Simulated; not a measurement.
# Simulated STM of 1T-VSeTe, 2 layers, AA

Aim: Tersoff-Hamann images and vacuum spectra of 1T-VSeTe, 2 layers, AA.

Calculated with an electronic-structure code; plane-wave DFT, LDA, built-in PAW, in the first sound run; inputs show where later runs differ.

**1. Set-up**

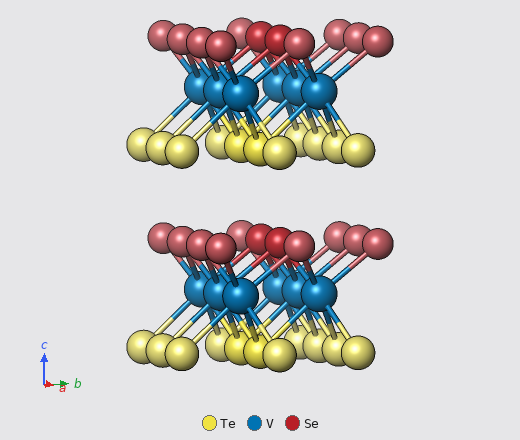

Start, viewed from the side, with the c axis up; tellurium yellow, vanadium blue, selenium red. 2×1×1 cells are drawn. Some periodic images of atoms are drawn too.

The cell holds 6 atoms: 2 Te, 2 V and 2 Se. Its edges and angles: a = 3.465 Å, b = 3.465 Å, c = 51.764 Å, α = 90.0°, β = 90.0°, γ = 120.0°. Vacuum lies along c.

Coordinates:

```cif
data_structure
_symmetry_space_group_name_H-M 'P 1'
_symmetry_Int_Tables_number 1
_cell_length_a 3.4650
_cell_length_b 3.4650
_cell_length_c 51.7641
_cell_angle_alpha 90.000
_cell_angle_beta 90.000
_cell_angle_gamma 120.000
_cell_volume 538.23
loop_
_atom_site_label
_atom_site_type_symbol
_atom_site_fract_x
_atom_site_fract_y
_atom_site_fract_z
_atom_site_occupancy
Te1 Te 0.66667 0.33333 0.39989 1
V2 V 0.00000 0.00000 0.43710 1
Se3 Se 0.33333 0.66667 0.46909 1
Te4 Te 0.66667 0.33333 0.53091 1
V5 V 0.00000 0.00000 0.56812 1
Se6 Se 0.33333 0.66667 0.60011 1
```

**2. Relaxing the slab**

The starting cell is a guess, so the in-plane lattice and the atoms are relaxed first, with the slab cut off from its images along the normal.

input.yaml reads:

```yaml
crystal:
  lattice:
    - [3.465, 0.0, 0.0]
    - [-1.7325, 3.0007780241, 0.0]
    - [0.0, 0.0, 51.7640912082]
  atoms:
    - { symbol: Te, position: [0.6666666667, 0.3333333333, 0.3998911121] }
    - { symbol: V, position: [0.0, 0.0, 0.4370992647], spin: 1.0 }
    - { symbol: Se, position: [0.3333333333, 0.6666666667, 0.4690905421] }
    - { symbol: Te, position: [0.6666666667, 0.3333333333, 0.5309094579] }
    - { symbol: V, position: [0.0, 0.0, 0.5681176106], spin: 1.0 }
    - { symbol: Se, position: [0.3333333333, 0.6666666667, 0.6001088879] }
  periodic: [true, true, false]
magnetization:
  spin_polarized: true
kpoints:
  mp_grid: { grid: [9, 9, 1] }
hamiltonian:
  xc: lda
scf:
  occupations: { method: fermi_dirac, width: 0.05 }
  convergence: { dr2_threshold: 1.0e-09 }
relax:
  f_tol: 0.015
  max_steps: 90
  cell: {}
output:
  write_potential: true
  write_density: true
  volumetric_format: npy
```

The run is started by

```console
$ dft run input.yaml --threads 4 --pin off --max-ram 6144MiB --backend cpu --events-out ev --progress --plain --runs-dir out
```

Numbers of over 12 decimals in the logs are rounded to 6 here.

Log:

```text
Warning: relax.cell: scf.convergence.dr2_threshold = 1e-9 eV is looser than the 1.44684225338e-10 eV advised for a relaxation that steers and ends on the stress (1e-10 eV for each atom of the cell: 6, times the square of relax.cell.stress_2d_tol = 0.05 N/m over 20.4 Å (the atoms' height at the walk's start and 5 Å past either face), 2.455e-2 GPa, over a crystal's default 0.05). What an SCF threshold leaves in a stress goes as its square root, and in the free energy as the threshold itself, and one threshold admits the most on a small cell: [figures from the program's tests cut] Set scf.convergence.dr2_threshold to 1.44684225338e-10 eV or tighter. [rest of the remark cut]
Engine: dft, aarch64-unknown-linux-gnu
Pseudopotentials: kind: paw
Pseudopotential: Te, paw, valence charge 16, recommended cutoff 420 eV (normal), Te.paw
Pseudopotential: V, paw, valence charge 13, recommended cutoff 420 eV (normal), V.paw
Pseudopotential: Se, paw, valence charge 16, recommended cutoff 420 eV (normal), Se.paw
Functional definition: SPW92
  exchange = slater_x
  correlation = pw_c
Crystal: 6 atoms, lattice volume = 538.227 Å³
Basis set: ecut = 420 eV, 10499 PW (Γ)
Bands: 56, of which v1, the nominal top of the filled ones, is band 45 counted from 1 (44 counted from 0)
Symmetry: 6 space group operations
Space group: P3m1 (ITA 156), of the structure as read, at distance tolerance 8.1e-5 Å
Magnetic group: BNS 156.49 (UNI 1279), of the structure as read, at distance tolerance 8.1e-5 Å
k-points: 12 of 81 (time reversal used)
Non-local potential: Te, projectors of the file, l = 0: 2, l = 1: 2, l = 2: 2, l = 3: 2
Non-local potential: V, projectors of the file, l = 0: 3, l = 1: 2, l = 2: 3, l = 3: 1
Non-local potential: Se, projectors of the file, l = 0: 2, l = 1: 2, l = 2: 3, l = 3: 1
PAW form: soft (Blöchl's): semilocal exchange-correlation on the pseudo side does not see the compensation charge
PAW frozen core: Te, regenerated for the run's functional, and the local potential with it (the file was generated under x = pbe(κ = 0.804, μ = 0.219515), c = pbe(β = 0.066725))
PAW frozen core: V, regenerated for the run's functional, and the local potential with it (the file was generated under x = pbe(κ = 0.804, μ = 0.219515), c = pbe(β = 0.066725))
PAW frozen core: Se, regenerated for the run's functional, and the local potential with it (the file was generated under x = pbe(κ = 0.804, μ = 0.219515), c = pbe(β = 0.066725))
PAW one-centre angular grid: Te, 590 points (default); XC on 64 Gauss nodes
PAW one-centre angular grid: V, 590 points (default); XC on 64 Gauss nodes
PAW one-centre angular grid: Se, 590 points (default); XC on 64 Gauss nodes
Initial density: superposition of atomic densities (neutral atoms: chi_scale 0, normalization atom)
Starting moments: Σ|m| = 2 μB on 2 of 6 sites
Initial wavefunctions: pseudopotential atomic-orbital guess
Functional: x = slater, c = lda
SCF iter   1: F=—  HF=-30144.847786 eV  |F-HF|=—  |Δ(HF+E_count)|=         —  Δρ=1.07e-2 (↑1.07e-2 ↓8.44e-3)  dr2=4.72e0  dr2_m=4.51e-2  M=1.580 μB ∫|m|=1.983 μB  β_m=0.30  ethr=3.10e-3  ⟨swp⟩=17.4  Hψ=8269  notcnv=0  defer=2
Mixer restart at iter 1: flushing history
preconditioner: auto → LDOS  [metal: Δε(μ)=0.080 eV  Ē_g=7.228 eV  σ=0.050 eV  W_gap=0.38  n_scr=32 (ndim 8)  ℏωp=9.3 eV  f_vac=0.722  D(μ)=2.47/eV (n_scr^D=14)]
spin=Collinear: LDOS preconditioning applied to the charge; magnetization (m = ρ↑ − ρ↓) channel mixes plain (no charge-response kernel on spin).
SCF iter   2: F=—  HF=-30143.935000 eV  |F-HF|=—  |Δ(HF+E_count)|=   9.13e-1  Δρ=5.64e-3 (↑5.64e-3 ↓4.81e-3)  dr2=6.94e-1  dr2_m=1.82e-2  M=1.599 μB ∫|m|=2.016 μB  β_m=0.39  ethr=3.10e-3  ⟨swp⟩=3.5  Hψ=2383  notcnv=0  defer=46
SCF iter   3: F=—  HF=-30143.831822 eV  |F-HF|=—  |Δ(HF+E_count)|=   1.03e-1  Δρ=2.15e-3 (↑2.09e-3 ↓2.15e-3)  dr2=6.26e-2  dr2_m=4.17e-3  M=1.599 μB ∫|m|=2.033 μB  β_m=0.57  ethr=7.71e-4  ⟨swp⟩=3.0  Hψ=2324  notcnv=0  defer=46
SCF iter   4: F=—  HF=-30143.884886 eV  |F-HF|=—  |Δ(HF+E_count)|=         —  Δρ=5.71e-4 (↑5.71e-4 ↓5.57e-4)  dr2=7.42e-3  dr2_m=7.11e-4  M=1.571 μB ∫|m|=2.001 μB  β_m=0.57  ethr=6.96e-5  ⟨swp⟩=3.2  Hψ=2759  notcnv=0  defer=46
SCF iter   5: F=—  HF=-30143.888221 eV  |F-HF|=—  |Δ(HF+E_count)|=   3.34e-3  Δρ=2.30e-4 (↑2.11e-4 ↓2.30e-4)  dr2=5.67e-4  dr2_m=1.02e-4  M=1.572 μB ∫|m|=2.004 μB  β_m=0.64  ethr=8.25e-6  ⟨swp⟩=3.4  Hψ=2540  notcnv=0  defer=45
SCF iter   6: F=—  HF=-30143.888597 eV  |F-HF|=—  |Δ(HF+E_count)|=   3.76e-4  Δρ=1.04e-4 (↑9.53e-5 ↓1.04e-4)  dr2=1.09e-4  dr2_m=2.49e-5  M=1.571 μB ∫|m|=2.003 μB  β_m=0.76  ethr=6.30e-7  ⟨swp⟩=3.2  Hψ=2329  notcnv=0  defer=45
SCF iter   7: F=—  HF=-30143.888703 eV  |F-HF|=—  |Δ(HF+E_count)|=   1.06e-4  Δρ=6.48e-5 (↑6.48e-5 ↓5.32e-5)  dr2=2.30e-5  dr2_m=1.12e-5  M=1.571 μB ∫|m|=2.002 μB  β_m=0.69  ethr=1.21e-7  ⟨swp⟩=2.9  Hψ=2177  notcnv=0  defer=45
SCF iter   8: F=—  HF=-30143.888735 eV  |F-HF|=—  |Δ(HF+E_count)|=   3.19e-5  Δρ=1.39e-5 (↑1.28e-5 ↓1.39e-5)  dr2=6.89e-7  dr2_m=7.30e-7  M=1.571 μB ∫|m|=2.002 μB  β_m=0.74  ethr=2.56e-8  ⟨swp⟩=3.0  Hψ=2455  notcnv=0  defer=45
SCF iter   9: F=—  HF=-30144.185609 eV  |F-HF|=—  |Δ(HF+E_count)|=         —  Δρ=1.55e-2 (↑1.55e-2 ↓1.52e-2)  dr2=9.90e-3  dr2_m=1.16e0  M=0.318 μB ∫|m|=1.459 μB  β_m=1.00  ethr=7.66e-10  ⟨swp⟩=3.3  Hψ=2812  notcnv=0  defer=45
Mixer restart at iter 9: flushing history
SCF iter  10: F=—  HF=-30143.890630 eV  |F-HF|=—  |Δ(HF+E_count)|=   2.95e-1  Δρ=3.21e-3 (↑2.70e-3 ↓3.21e-3)  dr2=1.16e-2  dr2_m=4.28e-2  M=0.164 μB ∫|m|=1.718 μB  β_m=0.74  ethr=5.56e-5  ⟨swp⟩=3.0  Hψ=2646  notcnv=0  defer=45
SCF iter  11: F=—  HF=-30143.888069 eV  |F-HF|=—  |Δ(HF+E_count)|=   2.56e-3  Δρ=1.83e-3 (↑1.83e-3 ↓1.63e-3)  dr2=6.69e-4  dr2_m=1.46e-2  M=0.112 μB ∫|m|=1.818 μB  β_m=0.87  ethr=1.28e-5  ⟨swp⟩=3.4  Hψ=2718  notcnv=0  defer=42
SCF iter  12: F=—  HF=-30143.889927 eV  |F-HF|=—  |Δ(HF+E_count)|=   1.86e-3  Δρ=1.26e-3 (↑5.22e-4 ↓1.26e-3)  dr2=1.27e-2  dr2_m=2.95e-3  M=0.044 μB ∫|m|=1.942 μB  β_m=0.77  ethr=7.43e-7  ⟨swp⟩=4.5  Hψ=3460  notcnv=0  defer=42
SCF iter  13: F=—  HF=-30143.886776 eV  |F-HF|=—  |Δ(HF+E_count)|=   3.15e-3  Δρ=1.69e-4 (↑1.69e-4 ↓1.49e-4)  dr2=1.68e-4  dr2_m=1.09e-4  M=0.036 μB ∫|m|=1.969 μB  β_m=0.65  ethr=7.43e-7  ⟨swp⟩=4.0  Hψ=3392  notcnv=0  defer=42
SCF iter  14: F=—  HF=-30143.886725 eV  |F-HF|=—  |Δ(HF+E_count)|=   5.15e-5  Δρ=5.13e-5 (↑4.34e-5 ↓5.13e-5)  dr2=1.17e-5  dr2_m=1.08e-5  M=0.038 μB ∫|m|=1.963 μB  β_m=0.62  ethr=1.86e-7  ⟨swp⟩=3.1  Hψ=2374  notcnv=0  defer=42
[...]
SCF iter  15: F=—  HF=-30144.897939 eV  |F-HF|=—  |Δ(HF+E_count)|=         —  Δρ=8.23e-3 (↑8.07e-3 ↓8.23e-3)  dr2=7.49e-3  dr2_m=3.11e-1  M=-0.245 μB ∫|m|=1.385 μB  β_m=1.00  ethr=2.43e-12  ⟨swp⟩=4.2  Hψ=3031  notcnv=0  defer=10
Mixer restart at iter 15: flushing history
SCF iter  16: F=—  HF=-30144.786687 eV  |F-HF|=—  |Δ(HF+E_count)|=   1.11e-1  Δρ=4.17e-3 (↑3.96e-3 ↓4.17e-3)  dr2=6.43e-3  dr2_m=7.73e-2  M=0.058 μB ∫|m|=1.010 μB  β_m=0.95  ethr=5.56e-5  ⟨swp⟩=2.3  Hψ=1953  notcnv=0  defer=52
SCF iter  17: F=—  HF=-30144.771431 eV  |F-HF|=—  |Δ(HF+E_count)|=   1.53e-2  Δρ=1.67e-3 (↑1.67e-3 ↓1.55e-3)  dr2=5.84e-4  dr2_m=1.21e-2  M=0.150 μB ∫|m|=0.876 μB  β_m=0.97  ethr=7.14e-6  ⟨swp⟩=2.7  Hψ=2218  notcnv=0  defer=34
SCF iter  18: F=—  HF=-30144.771800 eV  |F-HF|=—  |Δ(HF+E_count)|=   3.69e-4  Δρ=1.07e-3 (↑7.83e-4 ↓1.07e-3)  dr2=4.82e-3  dr2_m=3.76e-3  M=0.271 μB ∫|m|=0.714 μB  β_m=0.87  ethr=6.48e-7  ⟨swp⟩=4.0  Hψ=3233  notcnv=0  defer=31
SCF iter  19: F=—  HF=-30144.770485 eV  |F-HF|=—  |Δ(HF+E_count)|=   1.31e-3  Δρ=3.88e-4 (↑3.88e-4 ↓3.26e-4)  dr2=1.91e-4  dr2_m=5.82e-4  M=0.301 μB ∫|m|=0.669 μB  β_m=0.90  ethr=6.48e-7  ⟨swp⟩=3.7  Hψ=3197  notcnv=0  defer=16
SCF iter  20: F=—  HF=-30144.770423 eV  |F-HF|=—  |Δ(HF+E_count)|=   6.26e-5  Δρ=1.27e-4 (↑1.27e-4 ↓1.16e-4)  dr2=1.61e-5  dr2_m=6.81e-5  M=0.326 μB ∫|m|=0.633 μB  β_m=0.95  ethr=2.12e-7  ⟨swp⟩=3.0  Hψ=2587  notcnv=0  defer=15
SCF iter  21: F=—  HF=-30144.770423 eV  |F-HF|=—  |Δ(HF+E_count)|=   7.15e-7  Δρ=6.92e-5 (↑6.92e-5 ↓3.84e-5)  dr2=1.44e-5  dr2_m=1.22e-5  M=0.343 μB ∫|m|=0.608 μB  β_m=0.76  ethr=1.79e-8  ⟨swp⟩=4.0  Hψ=3025  notcnv=0  defer=14
SCF iter  22: F=—  HF=-30144.770421 eV  |F-HF|=—  |Δ(HF+E_count)|=   2.75e-6  Δρ=3.77e-5 (↑3.77e-5 ↓3.03e-5)  dr2=2.65e-6  dr2_m=5.36e-6  M=0.342 μB ∫|m|=0.610 μB  β_m=0.84  ethr=1.60e-8  ⟨swp⟩=3.2  Hψ=2470  notcnv=0  defer=14
SCF iter  23: F=—  HF=-30144.770420 eV  |F-HF|=—  |Δ(HF+E_count)|=         —  Δρ=7.82e-6 (↑7.82e-6 ↓6.49e-6)  dr2=1.53e-7  dr2_m=2.21e-7  M=0.339 μB ∫|m|=0.613 μB  ethr=2.94e-9  ⟨swp⟩=3.2  Hψ=2374  notcnv=0  defer=14
Mixer restart at iter 23: flushing history
SCF iter  24: F=—  HF=-30144.770420 eV  |F-HF|=—  |Δ(HF+E_count)|=         —  Δρ=1.40e-7 (↑1.03e-7 ↓1.40e-7)  dr2=4.87e-10  dr2_m=5.45e-12  M=0.339 μB ∫|m|=0.614 μB  β_m=0.84  ethr=2.43e-12  ⟨swp⟩=9.4  Hψ=4632  notcnv=0  defer=10
SCF iter  25: F=—  HF=-30144.770420 eV  |F-HF|=—  |Δ(HF+E_count)|=  2.66e-10  Δρ=1.07e-7 (↑1.07e-7 ↓4.77e-8)  dr2=1.37e-10  dr2_m=9.96e-12  M=0.339 μB ∫|m|=0.614 μB  β_m=0.70  ethr=1.00e-12  ⟨swp⟩=3.2  Hψ=2917  notcnv=0  defer=10
SCF iter  26: F=-30144.770420 eV  HF=-30144.770420 eV  |F-HF|=6.98e-10  |Δ(HF+E_count)|=  1.93e-10  Δρ=2.40e-8 (↑2.01e-8 ↓2.40e-8)  dr2=3.17e-11  dr2_m=2.38e-13  M=0.339 μB ∫|m|=0.614 μB  ethr=1.00e-12  ⟨swp⟩=17.0  Hψ=10471  notcnv=0
the starting moments were not kept: 1 of 2 ended reversed and 1 kept their direction, counting a site from 0.1 of the cell's largest site moment. The largest reversed, site 1 (counted from 0, in the order of the report's site_moments_mub), started with +1.0 μB and closes at -8.2e-2 μB in its sphere.
SCF 8 converged in 26 iterations: F = -30144.770420 eV  dr2 = 3.17e-11
relax step   8: F+E_penalty+E_count = -30144.77042009 eV  Δ(F+E_penalty+E_count) = +1.606e-3 eV  max|allowed force component| = 1.746e-3 eV/Å  Δτ_max = 0.0000 Å  P = -0.017 N/m  Ω = 511.632 Å³  fix = [c, alpha, beta]  reactions: c -0.000 N/m  stress off target by 1.73e-2 N/m on what of the cell is left free  SCF on the basis re-selected at this cell (its energy is not comparable with the rows above)  (26 SCF iters)
basis re-selected at this cell: Δ(F+E_penalty+E_count) = +1.606e-3 eV, ΔP = -0.010 N/m vs the last step (what re-selecting the basis moved, of the pressure what is left beyond the Pulay correction that the steps carried, after the strain that the cell walked since its last selection, with what the two solves' SCF thresholds leave and, on support functions, any second-order correction that the steps lacked; it is no m [...]
WARN: The output density's exchange-correlation potential varies sharply where the density is thin. Do not read a vacuum level from v_tot or v_xc, or from such a field of the output density. On a cell that repeats whose density bears no net charge and no dipole along the vacuum's axis use v_es (v_loc + v_h of the components); under efield.dipole_correction with no amplitude use v_es + v_field, which holds any externa [...]
SCF converged after 26 iterations
Magnetization: 0.3387 μB (45.1693 up, 44.8307 down)
Absolute magnetization: 0.6150 μB (∫|ρ↑−ρ↓|, with the PAW one-centre terms)
Spin contamination: 0.0960 ħ² per cell (⟨S²⟩ above its minimum at these occupations)
Per-site moments (μB) at R_I (Å): [(0.001298, 1.095221), (-0.081834, 1.001070), (-0.00153809, 1.001070), (-0.013982, 1.091174), (0.374556, 1.007632), (0.00214131, 1.007632)]
Free energy (F): -30144.770420 eV
Harris-Foulkes:  -30144.770420 eV  (|F-HF|=6.98e-10)
Internal energy: -30144.729211 eV  (E = F + TS)
E sigma→0 (E₀):  -30144.749816 eV
Entropy (-TS):   -0.041209 eV (-6.868 meV/atom)
Fermi energy:    -4.975151 eV
--- Per-component energies (eV) ---
  E_band       = -3029.394295
  E_kinetic    = 1280.690022
  E_local      = -676509.212482  (includes V_loc(G=0)·N_el)
  E_nonlocal   = -1867.413553
  E_hartree    = 337772.352454
  E_xc         = -716.875654
  E_vxc        = -740.761498  (∫ρ·V_xc dr)
  E_paw        = -14798.656787  (= ΣΔE_a)
  E_vpaw       = -737.399893  (= ΣTr[D̂ρ^β])
  E_aug_tail   = -0.001048  (compensation charges beyond the density's cutoff)
  E_ewald      = 324687.903490
  E_core_change = 6.484347  (= ΣΔE_core)
  E_smearing   = -0.041209  (= −TS)
  E_closure    = 0.000000  (closes the sum)
  Σ components = -30144.770420   (vs F -30144.770420, Δ=0.00e0)
--- Forces (eV/Å), atoms counted from 1 ---
  atom   1  Te     0.00000000     0.00000000     0.00122972
  atom   2  V     -0.00000000    -0.00000000     0.00017359
  atom   3  Se     0.00000000    -0.00000000    -0.00141293
  atom   4  Te     0.00000000     0.00000000    -0.00178607
  atom   5  V     -0.00000000    -0.00000000     0.00076432
  atom   6  Se     0.00000000    -0.00000000     0.00079103
  max |Σ_I F_I| component: 2.40e-4 eV/Å
--- 2D stress c σ (N/m, compression-positive) ---
       -0.017346      -0.000000      -0.000000
       -0.000000      -0.017346      -0.000000
       -0.000000      -0.000000      -0.000000
  P = ½ c Tr σ = -0.0173 N/m
--- Band table (eV; the first three rows and the last of 24) ---
  k-point 0 ↑: bands = [... 41 lower, -5.2437, -5.0955, -5.0618, -5.0618, -4.4164, -3.5619, -3.5619, -3.4111, ... 7 higher]
  k-point 1 ↑: bands = [... 41 lower, -5.6164, -5.4504, -5.2900, -5.1423, -4.7584, -3.8858, -3.5763, -3.5214, ... 7 higher]
  k-point 2 ↑: bands = [... 41 lower, -6.1936, -5.7540, -5.6103, -5.3669, -5.1042, -4.2353, -3.8829, -3.6916, ... 7 higher]
  k-point 11 ↓: bands = [... 41 lower, -7.5740, -7.4684, -7.4085, -4.4805, -4.3177, -4.2752, -4.0736, -4.0644, ... 7 higher]
  the weakly bound empty levels are not read free of the cell's end (no_gap_told)
--- Relaxed structure (7 steps of the walk, 7 accepted, 1 SCFs on fresh bases) ---
  F+E_penalty+E_count = -30144.77042009 eV   max|allowed force component| = 1.746e-3 eV/Å   (the final SCF, on the basis selected at the relaxed cell)
  cell:  # Å, volume = 511.6322 Å³
    - [3.378309, 0.0, 0]
    - [-1.689154, 2.925701, 0]
    - [0, 0, 51.7640912082]
  atoms:
    - { symbol: Te, position: [0.666667, 0.333333, 0.408509] }
    - { symbol: V, position: [6.86689632961529e-18, 0, 0.443310] }
    - { symbol: Se, position: [0.333333, 0.666667, 0.471206] }
    - { symbol: Te, position: [0.666667, 0.333333, 0.528247] }
    - { symbol: V, position: [-5.9153624164338365e-18, 0, 0.562768] }
    - { symbol: Se, position: [0.333333, 0.666667, 0.591178] }
```

Run time: 3.7 min. Hardware: 4 threads of Arm Neoverse V2, shared host; peak memory 1.5 GiB; 14 min of CPU time.

Step by step:

```csv
step,energy less that of the first step (eV),largest force component (eV/Å),volume (Å³)
1,0.0000,2.0879,538.23
2,-0.7946,0.2766,526.40
3,-0.8682,0.3192,507.36
4,-0.8746,0.2251,509.40
5,-0.8829,0.0308,512.94
6,-0.8832,0.0359,511.33
7,-0.8833,0.0017,511.63
8*,-0.8817,0.0017,511.63
```

Relaxation steps marked * repeat the geometry before them on a plane-wave basis chosen anew for their cell, so energy and pressure can jump there.

The run keeps the 6 symmetry operations that it works with, so distortions that break them were not tested.

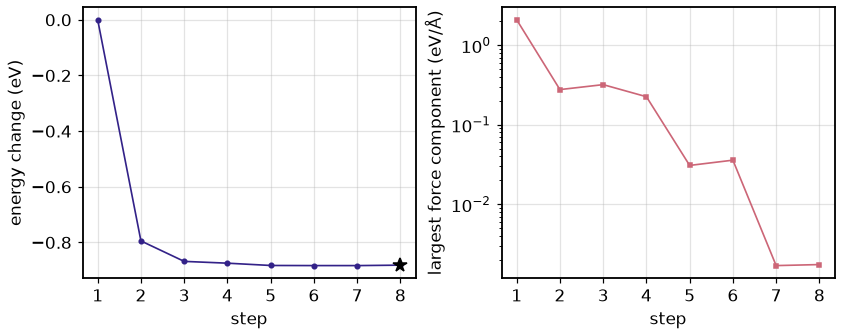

Energy and largest force along the relaxation. Stars mark steps on a basis chosen anew.

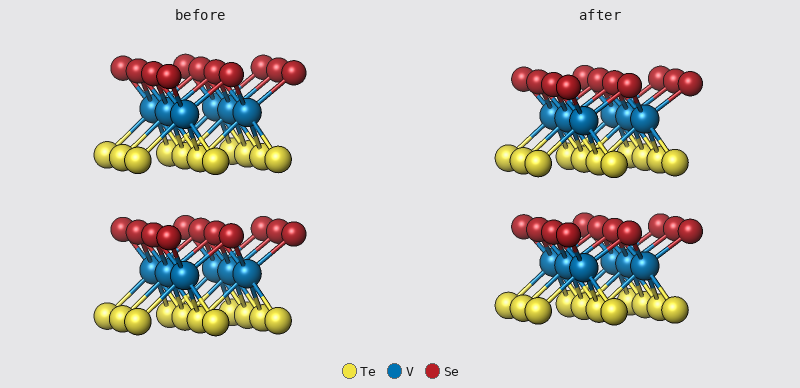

The structure before and after the relaxation, drawn at the same scale.

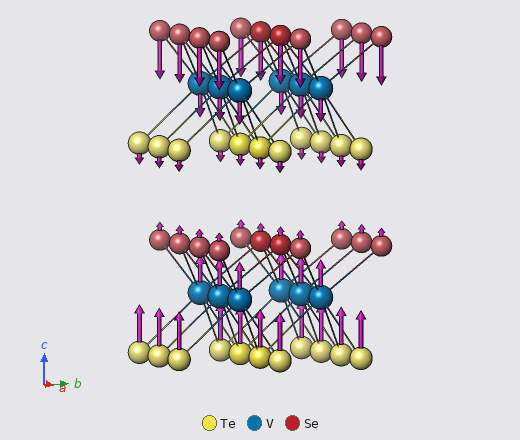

Displacements in the relaxation, exaggerated, measured against the changing cell; the longest in the cell stands for 0.46 Å. 2×1×1 cells are drawn. Some periodic images of atoms are drawn too.

```csv
cell as run,before,after,change
a (Å),3.465,3.378,-2.5 %
b (Å),3.465,3.378,-2.5 %
```

The atoms that moved most (Å, along periodic axes as changes of fractional coordinates times the final cell, across vacuum about the mean position):

```csv
atom,dx,dy,dz,length
Se6,0.000,0.000,-0.462,0.462
Te1,0.000,0.000,0.446,0.446
V2,0.000,0.000,0.321,0.321
V5,0.000,0.000,-0.277,0.277
Te4,0.000,0.000,-0.138,0.138
Se3,0.000,0.000,0.109,0.109
```

The relaxed structure:

```xyz
6
Lattice="3.3783 0.0000 0.0000 -1.6892 2.9257 0.0000 0.0000 0.0000 51.7641" Properties=species:S:1:pos:R:3
Te    1.6892    0.9752   21.1461
V     0.0000    0.0000   22.9475
Se    0.0000    1.9505   24.3915
Te    1.6892    0.9752   27.3442
V     0.0000    0.0000   29.1312
Se    0.0000    1.9505   30.6018
```

Numbers from this step:

* energy at zero smearing: -30144.7498 eV
* total moment: 0.3387 μB
* site moments: 0.001298, -0.08183, -0.001538, -0.01398, 0.3746, 0.002141 μB

Site moment by atom:

```csv
atom,site moment (μB)
Te1,0.001
V2,-0.082
Se3,-0.002
Te4,-0.014
V5,0.375
Se6,0.002
```

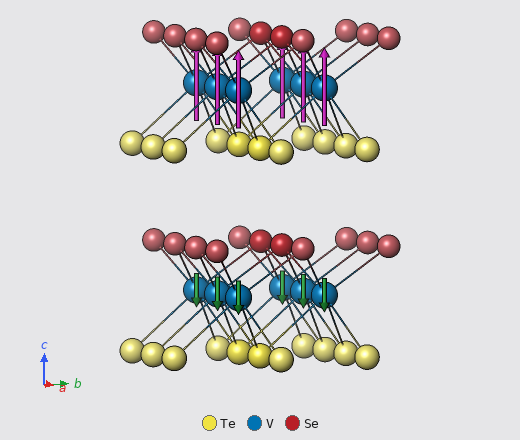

Site moment as arrows, the longest 0.375 μB. Up and down stand for the sign. Arrows give size and sign along the axis of quantisation, drawn up and down the page. Each arrow also spans its atom, so small moments look longer than they are. The two directions have two colours. 2×1×1 cells are drawn. Some periodic images of atoms are drawn too.

The lattice constant a goes from 3.465 to 3.378 Å.

[end of part 1 of 3]

[Logs are printed without paths, hosts, clocks, repeated set-up lines and the standing remarks that a program may print on its own settings, such as how far it seeks lower states.]

[Hosts, paths, dates, database ids (printed as entryN), source tags and the programs' standing remarks are cut or masked in the printed files.]
